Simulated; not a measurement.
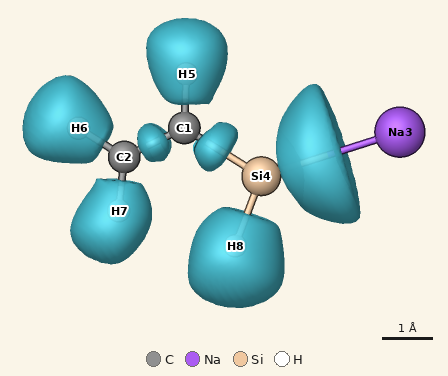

The picture shows: C₂H₄NaSi (SMILES C=C[SiH+][Na]) (charge +1). Isosurface of the electron localisation function at 0.8 (cyan), seen across its widest extent. Only the valence region is drawn (cores and ρ < 0.01 e/Å³ removed).

Geometry: B3LYP-D3(BJ)/def2-SVP.

The calculation used isolated molecule in a Gaussian basis; Kohn-Sham density functional theory, functional PBE0.

```yaml
atoms:
  - { symbol: C, position_ang: [0.1903, -0.7004, -1.0960] }
  - { symbol: C, position_ang: [0.2758, 0.5659, -1.5714] }
  - { symbol: Na, position_ang: [-1.3488, -3.7430, 1.6464] }
  - { symbol: Si, position_ang: [-0.8908, -1.1402, 0.3315] }
  - { symbol: H, position_ang: [0.7905, -1.4759, -1.5886] }
  - { symbol: H, position_ang: [0.9195, 0.8251, -2.4207] }
  - { symbol: H, position_ang: [-0.2958, 1.3882, -1.1270] }
  - { symbol: H, position_ang: [-1.4994, 0.1973, 0.6689] }
```

> What do the ELF domains correspond to?

The ELF exceeds this value in one region between bonded C–C atoms (shared pairs), one region between bonded C–Si atoms (shared pairs), four regions around hydrogen nuclei and one lobe of the valence shell of Si pointing towards Na (polar bonds). Profiles from the grid: C–C (1.36 Å): the ELF peaks at about 0.95 between the atoms, as expected for localised, covalent bonding. C–Si (1.84 Å): the ELF peaks at about 0.95 between the atoms (a covalent bond).

Timing: the run behind this (8 atoms in its input) needed 10 s on 2 threads of Intel Xeon at 2.5 GHz (Skylake/Cascade Lake). Launch command: `dft run input.yaml --threads 2 --pin off --max-ram 4350MiB --events-out events.jsonl --progress --plain --runs-dir runs`. The host was shared, so the time is rough. The program was a development build.
